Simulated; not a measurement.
# WH$_{3}$ClO$_{2}$F$_{3}$: molecular dynamics (part 1 of 4)

- system: WH$_{3}$ClO$_{2}$F$_{3}$, multiplicity 2
- method: UKS PBE/def2-SVP

It belongs to a series of runs on one base structure; here: dynamics from the highest image of the converged band. Figures and captions count atoms from 1; the log counts them from 0 in places.

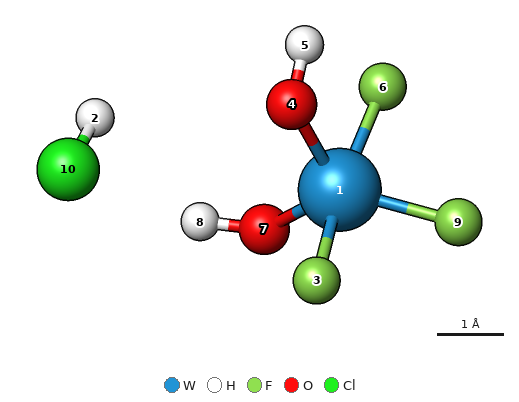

Fig. 1: The starting structure (ball-and-stick view, seen at a tilt; atoms are numbered from 1 in the order of the input). Sticks mark near contacts.

Input:
```yaml
crystal:
  periodic: [false, false, false]
  atoms:
    - { symbol: W, position_ang: [0.27095, 0.014882, -0.756428] }
    - { symbol: H, position_ang: [-1.449442, -0.812078, 3.585134] }
    - { symbol: F, position_ang: [2.157614, -0.25481, -0.90522] }
    - { symbol: O, position_ang: [0.543432, 1.762551, -0.087252] }
    - { symbol: H, position_ang: [-0.312296, 2.25595, -0.060512] }
    - { symbol: F, position_ang: [-1.545944, 0.649679, -0.943309] }
    - { symbol: O, position_ang: [-0.043033, -1.272271, 0.53287] }
    - { symbol: H, position_ang: [0.051835, -1.247713, 1.518543] }
    - { symbol: F, position_ang: [0.224941, -0.274182, -2.615499] }
    - { symbol: Cl, position_ang: [-0.15076, -0.82201, 3.653976] }
magnetization:
  spin_polarized: true
  initial_magnetization: 1
basis:
  gaussian: { orbitals: def2-SVP }
hamiltonian:
  xc: pbe
md:
  timestep: 0.5
  n_steps: 200
  ensemble: nve
  temperature: 100.0
  initial_velocities: maxwell_boltzmann
  seed: 3505
```

Run on 4 threads of Arm Neoverse N1, 24 GiB of memory available, shared host.

Launched with:
```bash
dft run input.yaml --threads 4 --pin off --max-ram 5120MiB --backend cpu --events-out ev --progress --plain --runs-dir out
```

The program's output:
```
Engine: dft, aarch64-unknown-linux-gnu
Functional definition: PBE
  parameter kappa = 0.804
  parameter beta = 0.06672455060314922
  exchange = pbe_x(kappa = kappa, mu = beta*pi^2/3)
  correlation = pbe_c(beta = beta)
1406 factors; their error is unknown
mean field evaluation 1: about -26603.0333 eV, gradient 6.7e1 eV
mean field evaluation 2: about -26389.9520 eV, gradient 2.2e2 eV
mean field evaluation 4: about -26616.8826 eV, gradient 2.1e1 eV
mean field evaluation 8: about -26618.6553 eV, gradient 1.9e0 eV
mean field evaluation 16: about -26618.5954 eV, gradient 8.9e-3 eV
mean field evaluation 32: about -26617.9609 eV, gradient 2.2e0 eV
mean field -26618.59536434 eV, -978.2153369075 hartree, gradient 3.1e-5 eV, S^2 0.752585; 4 other end points of the search recorded, 0 dependent functions left out
the calculation of the forces begins
reference -26618.59543446 eV, -978.2153394845 hartree; 39, 38 occupied and 96, 97 virtual orbitals, 1406 factors
md step     0: t =     0.00 fs  T =   100.0 K  F+E_penalty+E_count = -26618.59536434 eV  E_kin = 0.103408 eV  conserved = -26618.49195634 eV  (86 SCF iters)
these checks for a lower state are left out or cut short: starts, cluster_reference, orbital_swaps, neighbouring_geometries, increment
1406 factors; their error is unknown
mean field -26618.58940176 eV, -978.2151177866 hartree, gradient 1.1e-5 eV, S^2 0.752605; 0 other end points of the search recorded, 0 dependent functions left out
the calculation of the forces begins
reference -26618.58947179 eV, -978.2151203603 hartree; 39, 38 occupied and 96, 97 virtual orbitals, 1406 factors
md step     1: t =     0.50 fs  T =    94.4 K  F+E_penalty+E_count = -26618.58940176 eV  E_kin = 0.097644 eV  conserved = -26618.49175734 eV  (37 SCF iters)
[... from here on the SCF iterations and repeated set-up lines of each step are left out, up to the last step ...]
md step     2: t =     1.00 fs  T =    79.9 K  F+E_penalty+E_count = -26618.57399812 eV  E_kin = 0.082620 eV  conserved = -26618.49137784 eV  (38 SCF iters)
md step     3: t =     1.50 fs  T =    61.9 K  F+E_penalty+E_count = -26618.55493709 eV  E_kin = 0.063977 eV  conserved = -26618.49096046 eV  (37 SCF iters)
md step     4: t =     2.00 fs  T =    46.5 K  F+E_penalty+E_count = -26618.53871704 eV  E_kin = 0.048088 eV  conserved = -26618.49062878 eV  (39 SCF iters)
md step     5: t =     2.50 fs  T =    38.8 K  F+E_penalty+E_count = -26618.53054728 eV  E_kin = 0.040076 eV  conserved = -26618.49047163 eV  (37 SCF iters)
md step     6: t =     3.00 fs  T =    41.0 K  F+E_penalty+E_count = -26618.53289849 eV  E_kin = 0.042365 eV  conserved = -26618.49053300 eV  (39 SCF iters)
md step     7: t =     3.50 fs  T =    52.2 K  F+E_penalty+E_count = -26618.54479597 eV  E_kin = 0.053993 eV  conserved = -26618.49080284 eV  (39 SCF iters)
md step     8: t =     4.00 fs  T =    68.5 K  F+E_penalty+E_count = -26618.56200235 eV  E_kin = 0.070790 eV  conserved = -26618.49121250 eV  (39 SCF iters)
md step     9: t =     4.50 fs  T =    83.7 K  F+E_penalty+E_count = -26618.57814979 eV  E_kin = 0.086510 eV  conserved = -26618.49163930 eV  (38 SCF iters)
md step    10: t =     5.00 fs  T =    91.7 K  F+E_penalty+E_count = -26618.58672344 eV  E_kin = 0.094799 eV  conserved = -26618.49192477 eV  (37 SCF iters)
md step    11: t =     5.50 fs  T =    88.6 K  F+E_penalty+E_count = -26618.58355008 eV  E_kin = 0.091628 eV  conserved = -26618.49192167 eV  (37 SCF iters)
md step    12: t =     6.00 fs  T =    74.9 K  F+E_penalty+E_count = -26618.56900965 eV  E_kin = 0.077432 eV  conserved = -26618.49157753 eV  (37 SCF iters)
md step    13: t =     6.50 fs  T =    55.8 K  F+E_penalty+E_count = -26618.54868604 eV  E_kin = 0.057666 eV  conserved = -26618.49101978 eV  (39 SCF iters)
md step    14: t =     7.00 fs  T =    39.4 K  F+E_penalty+E_count = -26618.53127510 eV  E_kin = 0.040733 eV  conserved = -26618.49054226 eV  (38 SCF iters)
md step    15: t =     7.50 fs  T =    32.6 K  F+E_penalty+E_count = -26618.52411235 eV  E_kin = 0.033687 eV  conserved = -26618.49042487 eV  (38 SCF iters)
md step    16: t =     8.00 fs  T =    37.0 K  F+E_penalty+E_count = -26618.52902076 eV  E_kin = 0.038309 eV  conserved = -26618.49071144 eV  (39 SCF iters)
md step    17: t =     8.50 fs  T =    48.8 K  F+E_penalty+E_count = -26618.54164245 eV  E_kin = 0.050459 eV  conserved = -26618.49118356 eV  (39 SCF iters)
md step    18: t =     9.00 fs  T =    61.0 K  F+E_penalty+E_count = -26618.55463853 eV  E_kin = 0.063082 eV  conserved = -26618.49155643 eV  (38 SCF iters)
md step    19: t =     9.50 fs  T =    68.0 K  F+E_penalty+E_count = -26618.56197657 eV  E_kin = 0.070298 eV  conserved = -26618.49167853 eV  (37 SCF iters)
md step    20: t =    10.00 fs  T =    67.5 K  F+E_penalty+E_count = -26618.56136966 eV  E_kin = 0.069800 eV  conserved = -26618.49156933 eV  (38 SCF iters)
md step    21: t =    10.50 fs  T =    60.8 K  F+E_penalty+E_count = -26618.55416798 eV  E_kin = 0.062831 eV  conserved = -26618.49133711 eV  (39 SCF iters)
md step    22: t =    11.00 fs  T =    51.0 K  F+E_penalty+E_count = -26618.54380295 eV  E_kin = 0.052712 eV  conserved = -26618.49109105 eV  (38 SCF iters)
md step    23: t =    11.50 fs  T =    41.8 K  F+E_penalty+E_count = -26618.53409176 eV  E_kin = 0.043190 eV  conserved = -26618.49090152 eV  (39 SCF iters)
md step    24: t =    12.00 fs  T =    36.0 K  F+E_penalty+E_count = -26618.52806288 eV  E_kin = 0.037261 eV  conserved = -26618.49080193 eV  (39 SCF iters)
md step    25: t =    12.50 fs  T =    35.3 K  F+E_penalty+E_count = -26618.52734750 eV  E_kin = 0.036542 eV  conserved = -26618.49080507 eV  (40 SCF iters)
md step    26: t =    13.00 fs  T =    39.7 K  F+E_penalty+E_count = -26618.53193037 eV  E_kin = 0.041016 eV  conserved = -26618.49091428 eV  (40 SCF iters)
md step    27: t =    13.50 fs  T =    47.4 K  F+E_penalty+E_count = -26618.54010995 eV  E_kin = 0.048992 eV  conserved = -26618.49111835 eV  (39 SCF iters)
md step    28: t =    14.00 fs  T =    55.5 K  F+E_penalty+E_count = -26618.54874523 eV  E_kin = 0.057374 eV  conserved = -26618.49137149 eV  (40 SCF iters)
md step    29: t =    14.50 fs  T =    60.4 K  F+E_penalty+E_count = -26618.55406160 eV  E_kin = 0.062485 eV  conserved = -26618.49157630 eV  (38 SCF iters)
md step    30: t =    15.00 fs  T =    59.6 K  F+E_penalty+E_count = -26618.55319664 eV  E_kin = 0.061591 eV  conserved = -26618.49160589 eV  (40 SCF iters)
md step    31: t =    15.50 fs  T =    52.9 K  F+E_penalty+E_count = -26618.54607803 eV  E_kin = 0.054692 eV  conserved = -26618.49138648 eV  (39 SCF iters)
md step    32: t =    16.00 fs  T =    43.9 K  F+E_penalty+E_count = -26618.53637763 eV  E_kin = 0.045378 eV  conserved = -26618.49100000 eV  (39 SCF iters)
md step    33: t =    16.50 fs  T =    38.1 K  F+E_penalty+E_count = -26618.53011323 eV  E_kin = 0.039424 eV  conserved = -26618.49068960 eV  (39 SCF iters)
md step    34: t =    17.00 fs  T =    39.9 K  F+E_penalty+E_count = -26618.53197353 eV  E_kin = 0.041283 eV  conserved = -26618.49069047 eV  (38 SCF iters)
md step    35: t =    17.50 fs  T =    49.2 K  F+E_penalty+E_count = -26618.54187594 eV  E_kin = 0.050858 eV  conserved = -26618.49101841 eV  (39 SCF iters)
md step    36: t =    18.00 fs  T =    61.2 K  F+E_penalty+E_count = -26618.55475973 eV  E_kin = 0.063310 eV  conserved = -26618.49144935 eV  (39 SCF iters)
md step    37: t =    18.50 fs  T =    69.8 K  F+E_penalty+E_count = -26618.56387712 eV  E_kin = 0.072160 eV  conserved = -26618.49171761 eV  (39 SCF iters)
md step    38: t =    19.00 fs  T =    70.7 K  F+E_penalty+E_count = -26618.56479899 eV  E_kin = 0.073096 eV  conserved = -26618.49170333 eV  (38 SCF iters)
md step    39: t =    19.50 fs  T =    63.7 K  F+E_penalty+E_count = -26618.55736739 eV  E_kin = 0.065910 eV  conserved = -26618.49145742 eV  (39 SCF iters)
md step    40: t =    20.00 fs  T =    52.2 K  F+E_penalty+E_count = -26618.54507741 eV  E_kin = 0.053961 eV  conserved = -26618.49111603 eV  (39 SCF iters)
md step    41: t =    20.50 fs  T =    40.9 K  F+E_penalty+E_count = -26618.53306653 eV  E_kin = 0.042256 eV  conserved = -26618.49081093 eV  (40 SCF iters)
md step    42: t =    21.00 fs  T =    34.2 K  F+E_penalty+E_count = -26618.52604323 eV  E_kin = 0.035412 eV  conserved = -26618.49063074 eV  (40 SCF iters)
md step    43: t =    21.50 fs  T =    35.0 K  F+E_penalty+E_count = -26618.52683631 eV  E_kin = 0.036221 eV  conserved = -26618.49061530 eV  (89 SCF iters)
md step    44: t =    22.00 fs  T =    43.5 K  F+E_penalty+E_count = -26618.53569917 eV  E_kin = 0.044933 eV  conserved = -26618.49076614 eV  (39 SCF iters)
md step    45: t =    22.50 fs  T =    57.3 K  F+E_penalty+E_count = -26618.55026402 eV  E_kin = 0.059212 eV  conserved = -26618.49105194 eV  (39 SCF iters)
md step    46: t =    23.00 fs  T =    72.2 K  F+E_penalty+E_count = -26618.56606460 eV  E_kin = 0.074657 eV  conserved = -26618.49140737 eV  (39 SCF iters)
md step    47: t =    23.50 fs  T =    83.1 K  F+E_penalty+E_count = -26618.57762877 eV  E_kin = 0.085899 eV  conserved = -26618.49172983 eV  (39 SCF iters)
md step    48: t =    24.00 fs  T =    85.4 K  F+E_penalty+E_count = -26618.58015101 eV  E_kin = 0.088263 eV  conserved = -26618.49188784 eV  (39 SCF iters)
md step    49: t =    24.50 fs  T =    77.1 K  F+E_penalty+E_count = -26618.57154195 eV  E_kin = 0.079778 eV  conserved = -26618.49176410 eV  (37 SCF iters)
md step    50: t =    25.00 fs  T =    60.7 K  F+E_penalty+E_count = -26618.55414231 eV  E_kin = 0.062803 eV  conserved = -26618.49133934 eV  (37 SCF iters)
md step    51: t =    25.50 fs  T =    42.6 K  F+E_penalty+E_count = -26618.53483651 eV  E_kin = 0.044065 eV  conserved = -26618.49077159 eV  (40 SCF iters)
md step    52: t =    26.00 fs  T =    31.1 K  F+E_penalty+E_count = -26618.52248935 eV  E_kin = 0.032122 eV  conserved = -26618.49036722 eV  (39 SCF iters)
md step    53: t =    26.50 fs  T =    31.8 K  F+E_penalty+E_count = -26618.52330192 eV  E_kin = 0.032916 eV  conserved = -26618.49038587 eV  (40 SCF iters)
md step    54: t =    27.00 fs  T =    44.6 K  F+E_penalty+E_count = -26618.53697767 eV  E_kin = 0.046152 eV  conserved = -26618.49082540 eV  (39 SCF iters)
md step    55: t =    27.50 fs  T =    63.2 K  F+E_penalty+E_count = -26618.55675844 eV  E_kin = 0.065340 eV  conserved = -26618.49141837 eV  (39 SCF iters)
md step    56: t =    28.00 fs  T =    78.8 K  F+E_penalty+E_count = -26618.57338149 eV  E_kin = 0.081535 eV  conserved = -26618.49184699 eV  (38 SCF iters)
md step    57: t =    28.50 fs  T =    85.0 K  F+E_penalty+E_count = -26618.57989138 eV  E_kin = 0.087943 eV  conserved = -26618.49194822 eV  (38 SCF iters)
md step    58: t =    29.00 fs  T =    79.8 K  F+E_penalty+E_count = -26618.57427519 eV  E_kin = 0.082526 eV  conserved = -26618.49174909 eV  (39 SCF iters)
md step    59: t =    29.50 fs  T =    65.6 K  F+E_penalty+E_count = -26618.55924109 eV  E_kin = 0.067859 eV  conserved = -26618.49138183 eV  (40 SCF iters)
md step    60: t =    30.00 fs  T =    47.7 K  F+E_penalty+E_count = -26618.54028807 eV  E_kin = 0.049298 eV  conserved = -26618.49099016 eV  (39 SCF iters)
md step    61: t =    30.50 fs  T =    31.7 K  F+E_penalty+E_count = -26618.52346230 eV  E_kin = 0.032779 eV  conserved = -26618.49068322 eV  (39 SCF iters)
md step    62: t =    31.00 fs  T =    22.3 K  F+E_penalty+E_count = -26618.51358129 eV  E_kin = 0.023055 eV  conserved = -26618.49052583 eV  (40 SCF iters)
md step    63: t =    31.50 fs  T =    21.8 K  F+E_penalty+E_count = -26618.51313233 eV  E_kin = 0.022585 eV  conserved = -26618.49054694 eV  (40 SCF iters)
md step    64: t =    32.00 fs  T =    30.0 K  F+E_penalty+E_count = -26618.52177972 eV  E_kin = 0.031036 eV  conserved = -26618.49074330 eV  (39 SCF iters)
md step    65: t =    32.50 fs  T =    43.9 K  F+E_penalty+E_count = -26618.53642818 eV  E_kin = 0.045352 eV  conserved = -26618.49107662 eV  (39 SCF iters)
md step    66: t =    33.00 fs  T =    58.4 K  F+E_penalty+E_count = -26618.55189201 eV  E_kin = 0.060429 eV  conserved = -26618.49146291 eV  (39 SCF iters)
md step    67: t =    33.50 fs  T =    68.2 K  F+E_penalty+E_count = -26618.56229011 eV  E_kin = 0.070519 eV  conserved = -26618.49177102 eV  (38 SCF iters)
md step    68: t =    34.00 fs  T =    68.9 K  F+E_penalty+E_count = -26618.56312716 eV  E_kin = 0.071274 eV  conserved = -26618.49185299 eV  (38 SCF iters)
md step    69: t =    34.50 fs  T =    59.9 K  F+E_penalty+E_count = -26618.55352281 eV  E_kin = 0.061899 eV  conserved = -26618.49162407 eV  (38 SCF iters)
md step    70: t =    35.00 fs  T =    44.7 K  F+E_penalty+E_count = -26618.53736022 eV  E_kin = 0.046201 eV  conserved = -26618.49115898 eV  (38 SCF iters)
md step    71: t =    35.50 fs  T =    30.3 K  F+E_penalty+E_count = -26618.52198929 eV  E_kin = 0.031284 eV  conserved = -26618.49070557 eV  (39 SCF iters)
md step    72: t =    36.00 fs  T =    23.1 K  F+E_penalty+E_count = -26618.51443563 eV  E_kin = 0.023901 eV  conserved = -26618.49053465 eV  (40 SCF iters)
md step    73: t =    36.50 fs  T =    25.8 K  F+E_penalty+E_count = -26618.51737610 eV  E_kin = 0.026650 eV  conserved = -26618.49072621 eV  (41 SCF iters)
md step    74: t =    37.00 fs  T =    35.6 K  F+E_penalty+E_count = -26618.52793314 eV  E_kin = 0.036817 eV  conserved = -26618.49111646 eV  (38 SCF iters)
md step    75: t =    37.50 fs  T =    47.0 K  F+E_penalty+E_count = -26618.54004947 eV  E_kin = 0.048591 eV  conserved = -26618.49145840 eV  (38 SCF iters)
md step    76: t =    38.00 fs  T =    54.7 K  F+E_penalty+E_count = -26618.54819410 eV  E_kin = 0.056590 eV  conserved = -26618.49160408 eV  (38 SCF iters)
md step    77: t =    38.50 fs  T =    56.3 K  F+E_penalty+E_count = -26618.54973333 eV  E_kin = 0.058185 eV  conserved = -26618.49154854 eV  (40 SCF iters)
md step    78: t =    39.00 fs  T =    52.0 K  F+E_penalty+E_count = -26618.54517981 eV  E_kin = 0.053813 eV  conserved = -26618.49136675 eV  (39 SCF iters)
md step    79: t =    39.50 fs  T =    44.5 K  F+E_penalty+E_count = -26618.53713959 eV  E_kin = 0.045996 eV  conserved = -26618.49114355 eV  (39 SCF iters)
md step    80: t =    40.00 fs  T =    36.8 K  F+E_penalty+E_count = -26618.52899015 eV  E_kin = 0.038045 eV  conserved = -26618.49094522 eV  (39 SCF iters)
md step    81: t =    40.50 fs  T =    31.9 K  F+E_penalty+E_count = -26618.52379110 eV  E_kin = 0.032973 eV  conserved = -26618.49081787 eV  (39 SCF iters)
md step    82: t =    41.00 fs  T =    31.6 K  F+E_penalty+E_count = -26618.52350062 eV  E_kin = 0.032707 eV  conserved = -26618.49079356 eV  (39 SCF iters)
md step    83: t =    41.50 fs  T =    36.3 K  F+E_penalty+E_count = -26618.52844854 eV  E_kin = 0.037560 eV  conserved = -26618.49088851 eV  (39 SCF iters)
md step    84: t =    42.00 fs  T =    44.5 K  F+E_penalty+E_count = -26618.53710428 eV  E_kin = 0.046012 eV  conserved = -26618.49109239 eV  (38 SCF iters)
md step    85: t =    42.50 fs  T =    53.1 K  F+E_penalty+E_count = -26618.54630156 eV  E_kin = 0.054949 eV  conserved = -26618.49135236 eV  (39 SCF iters)
md step    86: t =    43.00 fs  T =    58.6 K  F+E_penalty+E_count = -26618.55213195 eV  E_kin = 0.060565 eV  conserved = -26618.49156713 eV  (40 SCF iters)
md step    87: t =    43.50 fs  T =    58.0 K  F+E_penalty+E_count = -26618.55155546 eV  E_kin = 0.059946 eV  conserved = -26618.49160937 eV  (39 SCF iters)
md step    88: t =    44.00 fs  T =    51.2 K  F+E_penalty+E_count = -26618.54430335 eV  E_kin = 0.052904 eV  conserved = -26618.49139957 eV  (39 SCF iters)
md step    89: t =    44.50 fs  T =    41.5 K  F+E_penalty+E_count = -26618.53394464 eV  E_kin = 0.042943 eV  conserved = -26618.49100194 eV  (90 SCF iters)
md step    90: t =    45.00 fs  T =    34.9 K  F+E_penalty+E_count = -26618.52674845 eV  E_kin = 0.036100 eV  conserved = -26618.49064804 eV  (39 SCF iters)
md step    91: t =    45.50 fs  T =    36.3 K  F+E_penalty+E_count = -26618.52813748 eV  E_kin = 0.037538 eV  conserved = -26618.49059912 eV  (39 SCF iters)
md step    92: t =    46.00 fs  T =    46.3 K  F+E_penalty+E_count = -26618.53884601 eV  E_kin = 0.047925 eV  conserved = -26618.49092151 eV  (39 SCF iters)
md step    93: t =    46.50 fs  T =    60.5 K  F+E_penalty+E_count = -26618.55397165 eV  E_kin = 0.062557 eV  conserved = -26618.49141483 eV  (38 SCF iters)
md step    94: t =    47.00 fs  T =    71.7 K  F+E_penalty+E_count = -26618.56592533 eV  E_kin = 0.074146 eV  conserved = -26618.49177924 eV  (37 SCF iters)
md step    95: t =    47.50 fs  T =    74.5 K  F+E_penalty+E_count = -26618.56891370 eV  E_kin = 0.077078 eV  conserved = -26618.49183595 eV  (38 SCF iters)
md step    96: t =    48.00 fs  T =    67.8 K  F+E_penalty+E_count = -26618.56174559 eV  E_kin = 0.070144 eV  conserved = -26618.49160178 eV  (38 SCF iters)
md step    97: t =    48.50 fs  T =    54.7 K  F+E_penalty+E_count = -26618.54773516 eV  E_kin = 0.056514 eV  conserved = -26618.49122073 eV  (39 SCF iters)
md step    98: t =    49.00 fs  T =    40.4 K  F+E_penalty+E_count = -26618.53260330 eV  E_kin = 0.041746 eV  conserved = -26618.49085719 eV  (39 SCF iters)
md step    99: t =    49.50 fs  T =    30.3 K  F+E_penalty+E_count = -26618.52194297 eV  E_kin = 0.031315 eV  conserved = -26618.49062840 eV  (39 SCF iters)
md step   100: t =    50.00 fs  T =    27.8 K  F+E_penalty+E_count = -26618.51934047 eV  E_kin = 0.028758 eV  conserved = -26618.49058266 eV  (39 SCF iters)
md step   101: t =    50.50 fs  T =    33.7 K  F+E_penalty+E_count = -26618.52553551 eV  E_kin = 0.034823 eV  conserved = -26618.49071232 eV  (39 SCF iters)
md step   102: t =    51.00 fs  T =    45.9 K  F+E_penalty+E_count = -26618.53848239 eV  E_kin = 0.047506 eV  conserved = -26618.49097601 eV  (39 SCF iters)
md step   103: t =    51.50 fs  T =    60.6 K  F+E_penalty+E_count = -26618.55399915 eV  E_kin = 0.062687 eV  conserved = -26618.49131265 eV  (39 SCF iters)
md step   104: t =    52.00 fs  T =    72.7 K  F+E_penalty+E_count = -26618.56678955 eV  E_kin = 0.075150 eV  conserved = -26618.49163997 eV  (39 SCF iters)
md step   105: t =    52.50 fs  T =    77.3 K  F+E_penalty+E_count = -26618.57182477 eV  E_kin = 0.079976 eV  conserved = -26618.49184912 eV  (38 SCF iters)
md step   106: t =    53.00 fs  T =    71.8 K  F+E_penalty+E_count = -26618.56610121 eV  E_kin = 0.074280 eV  conserved = -26618.49182078 eV  (38 SCF iters)
```

The PBE/def2-SVP dynamics run behind this (10 atoms in its input) took 18 min of wall time on 4 threads of Arm Neoverse N1. The machine was shared, so the time is rough. The program was a development build.
